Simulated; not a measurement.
## Ag2Bi3Pb11: density-of-states calculation (part 1 of 2)

System: Ag2Bi3Pb11 (P1, 16 atoms in the cell).
Method: DFT PBEsol, scalar-relativistic, plane waves, PAW, no spin polarisation.

The structure was built on a prototype by a generator; it need not be a known phase. It belongs to a series of runs on one base structure; here: elements placed on the bcc lattice with unlike neighbours, relaxed. Figures and captions count atoms from 1; the log counts them from 0 in places.

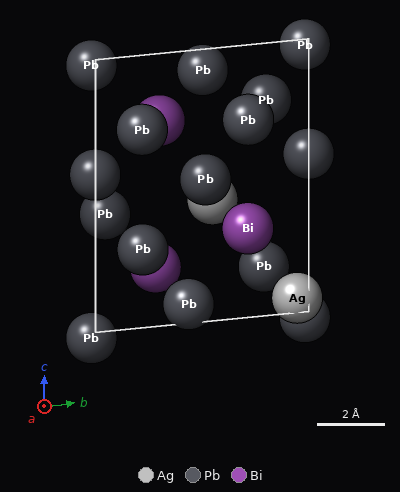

The structure (spheres-only view of the cell of the calculation, along the a axis). An atom can appear more than once, as a periodic image.

Input file:
```yaml
crystal:
  lattice:
    - [8.67314, 0.512444, -0.131635]
    - [0.412057, 6.514651, 0.339047]
    - [-0.116804, 0.354611, 8.243928]
  atoms:
    - { symbol: Ag, position: [0.9307156918, 0.9448377078, 0.0543742072] }
    - { symbol: Ag, position: [0.0740657844, 0.5478476317, 0.4460464695] }
    - { symbol: Pb, position: [0.5664373412, 0.9806883864, 0.9807324247] }
    - { symbol: Pb, position: [0.9651972987, 0.4359874204, 0.0703653876] }
    - { symbol: Pb, position: [0.0397487923, 0.0443591457, 0.430137011] }
    - { symbol: Pb, position: [0.5100339564, 0.5017981273, 0.9240643472] }
    - { symbol: Pb, position: [0.4753849333, 0.9985090987, 0.5787543102] }
    - { symbol: Pb, position: [0.6984836352, 0.2209052011, 0.287358908] }
    - { symbol: Pb, position: [0.263083606, 0.7887496895, 0.1813865534] }
    - { symbol: Pb, position: [0.4416795654, 0.5153066891, 0.5217072928] }
    - { symbol: Pb, position: [0.8048281823, 0.2177229286, 0.726718496] }
    - { symbol: Pb, position: [0.1714654808, 0.7988070084, 0.7925336543] }
    - { symbol: Pb, position: [0.8138786426, 0.715429442, 0.7252960688] }
    - { symbol: Bi, position: [0.3078827595, 0.2811996974, 0.2178481629] }
    - { symbol: Bi, position: [0.189220708, 0.2992181987, 0.7543812536] }
    - { symbol: Bi, position: [0.7548309874, 0.7138843144, 0.3270513603] }
basis:
  ecutwfc: 420
kpoints:
  mp_grid: { grid: [4, 6, 4] }
hamiltonian:
  xc: pbesol
scf:
  occupations: { method: gaussian, width: 0.1 }
  n_extra_bands: 8
output:
  forces: true
  stress: true
  eigenvalues: true
  populations: true
  dos:
    method: { smearing: { sigma: 0.1, scheme: gaussian } }
    projected: true
    de: 0.02
  write_density: true
  write_potential: true
  elf: true
  volumetric_format: npy
```

Machine: 4 threads of Intel Xeon @ 2.50GHz (Skylake/Cascade Lake), 32 GiB of memory available, shared host.

Launch command:
```bash
dft run input.yaml --threads 4 --pin off --max-ram 9216MiB --backend cpu --events-out ev --progress --plain --runs-dir out
```

Output:
```
scf.n_extra_bands = 8 over 119 filled bands (N_el = 237.0): the run solves 127 bands
Engine: dft, x86_64-unknown-linux-gnu
Pseudopotentials: kind: paw
Pseudopotential: Ag, paw, valence charge 19, recommended cutoff 420 eV (normal), Ag.paw
Pseudopotential: Pb, paw, valence charge 14, recommended cutoff 420 eV (normal), Pb.paw
Pseudopotential: Bi, paw, valence charge 15, recommended cutoff 420 eV (normal), Bi.paw
Functional definition: PBEsol
  exchange = pbesol_x
  correlation = pbesol_c
Crystal: 16 atoms, lattice volume = 462.879 Å³
Basis set: ecut = 420 eV, 9037 PW (Γ), exchange–correlation on 120×90×120 points (8 copies of the dense FFT grid, shifted against one another)
Bands: 127, of which v1, the nominal top of the filled ones, is band 119 counted from 1 (118 counted from 0)
Symmetry: 1 space group operations
Space group: P1 (ITA 1), of the structure as read, at distance tolerance 7.7e-5 Å
k-points: 52 of 96 (time reversal used)
Non-local potential: Ag, projectors of the file, l = 0: 3, l = 1: 2, l = 2: 2, l = 3: 1
Non-local potential: Pb, projectors of the file, l = 0: 2, l = 1: 2, l = 2: 2, l = 3: 2
Non-local potential: Bi, projectors of the file, l = 0: 2, l = 1: 2, l = 2: 2, l = 3: 2
PAW form: soft (Blöchl's): semilocal exchange-correlation on the pseudo side does not see the compensation charge
PAW frozen core: Ag, regenerated for the run's functional, and the local potential with it (the file was generated under x = pbe(κ = 0.804, μ = 0.2195149727645171), c = pbe(β = 0.06672455060314922))
PAW frozen core: Pb, regenerated for the run's functional, and the local potential with it (the file was generated under x = pbe(κ = 0.804, μ = 0.2195149727645171), c = pbe(β = 0.06672455060314922))
PAW frozen core: Bi, regenerated for the run's functional, and the local potential with it (the file was generated under x = pbe(κ = 0.804, μ = 0.2195149727645171), c = pbe(β = 0.06672455060314922))
PAW one-centre angular grid: Ag, 590 points (default); XC on 64 Gauss nodes
PAW one-centre angular grid: Pb, 590 points (default); XC on 64 Gauss nodes
PAW one-centre angular grid: Bi, 590 points (default); XC on 64 Gauss nodes
Initial density: superposition of atomic densities (neutral atoms: chi_scale 0, normalization atom), corrected by the library's trained network
Initial wavefunctions: pseudopotential atomic-orbital guess
Functional: x = pbesol(κ = 0.804, μ = 0.12345679012345678), c = pbesol(β = 0.046)
SCF iter   1: F=—  HF=-181073.708959 eV  |F-HF|=—  |Δ(HF+E_count)|=         —  Δρ=3.51e-3  dr2=7.53e-2  ethr=1.77e-3  ⟨swp⟩=6.0  Hψ=26631  notcnv=0
preconditioner: auto → Kerker (q_TF=auto, 2.440 Å⁻¹)  [metal: Δε(μ)=0.005 eV  Ē_g=14.351 eV  σ=0.100 eV  W_gap=0.03  n_scr=118 (ndim 8)  ℏωp=25.7 eV  f_vac=0.000  D(μ)=8.19/eV (n_scr^D=42)]
SCF iter   2: F=—  HF=-181073.700672 eV  |F-HF|=—  |Δ(HF+E_count)|=   8.29e-3  Δρ=1.37e-3  dr2=1.92e-2  ethr=3.18e-5  ⟨swp⟩=2.3  Hψ=13806  notcnv=0  defer=5
SCF iter   3: F=—  HF=-181073.697422 eV  |F-HF|=—  |Δ(HF+E_count)|=   3.25e-3  Δρ=5.09e-4  dr2=4.65e-3  ethr=8.12e-6  ⟨swp⟩=2.3  Hψ=8555  notcnv=0  defer=5
SCF iter   4: F=—  HF=-181073.696548 eV  |F-HF|=—  |Δ(HF+E_count)|=   8.74e-4  Δρ=1.75e-4  dr2=5.70e-4  ethr=1.96e-6  ⟨swp⟩=2.0  Hψ=7913  notcnv=0  defer=5
SCF iter   5: F=—  HF=-181073.696463 eV  |F-HF|=—  |Δ(HF+E_count)|=   8.46e-5  Δρ=5.23e-5  dr2=2.52e-5  ethr=2.41e-7  ⟨swp⟩=2.0  Hψ=8051  notcnv=0  defer=5
SCF iter   6: F=—  HF=-181073.696297 eV  |F-HF|=—  |Δ(HF+E_count)|=   1.66e-4  Δρ=1.77e-5  dr2=2.26e-6  ethr=1.06e-8  ⟨swp⟩=2.0  Hψ=12604  notcnv=0  defer=5
SCF iter   7: F=—  HF=-181073.696297 eV  |F-HF|=—  |Δ(HF+E_count)|=   3.40e-7  Δρ=4.00e-6  dr2=1.48e-7  ethr=9.55e-10  ⟨swp⟩=2.0  Hψ=8395  notcnv=0  defer=5
SCF iter   8: F=-181073.696297 eV  HF=-181073.696297 eV  |F-HF|=2.08e-8  |Δ(HF+E_count)|=   9.60e-9  Δρ=2.01e-6  dr2=2.95e-8  ethr=4.22e-11  ⟨swp⟩=13.9  Hψ=57631  notcnv=0
SCF 1 converged in 8 iterations: F = -181073.696297 eV  dr2 = 2.95e-8
  greatest PAW one-centre occupation: 1.001 electrons in one spin orbital (limit 2), on the Ag atom at site 0 (counted from 0), in its partial waves of l = 0
```

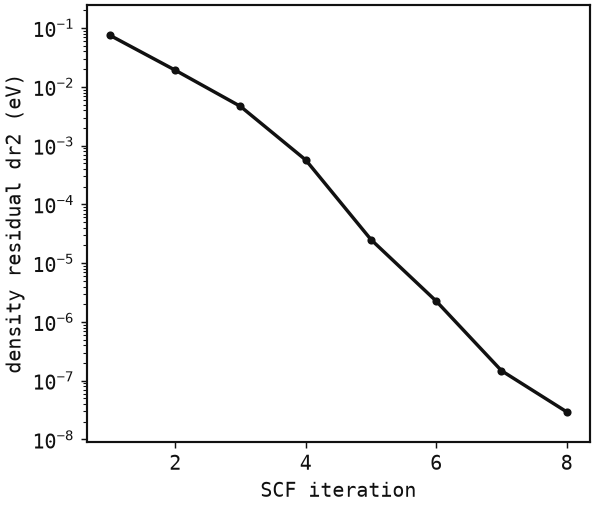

Convergence of the self-consistent field: density residual dr2 against the SCF iteration. The residual falls at every step.

```
SCF converged after 8 iterations
Free energy (F): -181073.696297 eV
Harris-Foulkes:  -181073.696297 eV  (|F-HF|=2.08e-8)
Internal energy: -181073.654867 eV  (E = F + TS)
E sigma→0 (E₀):  -181073.675582 eV
Entropy (-TS):   -0.041430 eV (-2.589 meV/atom)
Fermi energy:    11.342985 eV
--- Per-component energies (eV) ---
  E_band       = -1297.882308
  E_kinetic    = 5147.074406
  E_local      = -22026.651335  (includes V_loc(G=0)·N_el)
  E_nonlocal   = 5719.253399
  E_hartree    = 8800.724634
  E_xc         = -3228.667762
  E_vxc        = -2363.167083  (∫ρ·V_xc dr)
  E_paw        = -152011.248397  (= ΣΔE_a)
  E_vpaw       = -5375.839804  (= ΣTr[D̂ρ^β])
  E_aug_tail   = -0.000288  (compensation charges beyond the density's cutoff)
  E_ewald      = -23475.737542
  E_core_change = 1.598017  (= ΣΔE_core)
  E_smearing   = -0.041430  (= −TS)
  E_closure    = 0.000000  (closes the sum)
  Σ components = -181073.696297   (vs F -181073.696297, Δ=0.00e0)
--- Forces (eV/Å), atoms counted from 1 ---
  atom   1  Ag    -0.06599626    -0.00764585    -0.02765567
  atom   2  Ag     0.01611221    -0.02367155     0.02357364
  atom   3  Pb    -0.02172293    -0.02859225     0.07937551
  atom   4  Pb     0.03136099     0.01532049    -0.03223810
  atom   5  Pb     0.03347486     0.03179245     0.07589667
  atom   6  Pb     0.01934105     0.01979050     0.05739481
  atom   7  Pb    -0.06155159     0.00439346    -0.09195253
  atom   8  Pb    -0.04331063     0.08674754     0.02462010
  atom   9  Pb     0.00957206    -0.00658386     0.00265931
  atom  10  Pb     0.02966099     0.07377798    -0.05293528
  atom  11  Pb    -0.00028244    -0.01643089    -0.04455761
  atom  12  Pb     0.03107740     0.02082759    -0.01265853
  atom  13  Pb     0.01994615    -0.03772240    -0.06407057
  atom  14  Bi    -0.00870783    -0.07735307     0.07338276
  atom  15  Bi     0.01906885    -0.04206144    -0.00112437
  atom  16  Bi    -0.00804610    -0.01261854    -0.00970732
  max |Σ_I F_I| component: 2.99e-5 eV/Å
--- Stress (GPa, compression-positive) ---
       -0.121625       0.221223       0.034557
        0.221223       0.783110       0.130000
        0.034557       0.130000      -0.168950
  P = ⅓ Tr σ = 0.1642 GPa (1.642 kbar)
--- Band table (eV; the first three rows and the last of 52) ---
  k-point 0: bands = ["-80.6761", "-80.6567", "-44.2041", "-44.1781", "-44.1752", "-44.1687", "-44.1647", "-44.1479", "-11.4324", "-11.4189", "-11.4072", "-11.3970", "-11.3890", "-11.3523", "-11.3435", "-11.3320", "-11.3245", "-11.3229", "-11.3148", "-11.3086", "-11.3065", "-11.3048", "-11.3018", "-5.8391", "-5.8066", "-5.7725", "-5.7678", "-5.7485", "-5.7439", "-5.7331", "-5.7197", "-5.7140", "-5.7101", "-5.6996", "-5.6867", "-5.6814", "-5.6710", "-5.6642", "-5.6556", "-5.6480", "-5.6349", "-5.6289", "-5.6143", "-5.6108", "-5.6070", "-5.5991", "-5.5856", "-5.5825", "-5.5776", "-5.5769", "-5.5669", "-5.5574", "-5.5497", "-5.5434", "-5.5382", "-5.5344", "-5.5291", "-5.5197", "-5.5134", "-5.5078", "-5.5010", "-5.4959", "-5.4921", "-5.4856", "-5.4792", "-5.4688", "-5.4592", "-5.4531", "-5.4442", "-5.4345", "-5.4242", "-5.4170", "-5.4028", "-5.3975", "-5.3848", "-5.3754", "-5.3695", "-5.3180", "-0.9720", "0.1820", "0.3717", "1.4901", "1.8224", "2.1675", "2.4578", "2.6878", "3.0754", "3.4844", "3.5475", "3.8458", "4.3483", "4.5251", "6.4918", "6.6629", "6.6993", "6.7231", "6.7973", "6.8146", "6.8875", "6.9086", "6.9514", "6.9660", "7.3072", "7.4567", "7.5541", "7.9092", "8.0890", "8.2177", "8.4807", "9.0815", "9.3196", "9.4962", "9.7528", "9.8627", "10.0345", "10.7451", "10.9687", "11.1488", "11.2515", "11.6996", "11.9407", "12.1707", "12.4082", "12.4768", "12.7651", "13.1719", "13.3670"]
```

Cost: the PBEsol single point behind this (16 atoms in its input) needed 2.1 min of wall time on 4 threads of Intel Xeon Platinum 8259CL (Skylake/Cascade Lake). The machine was shared, so the time is rough. The program was a development build.
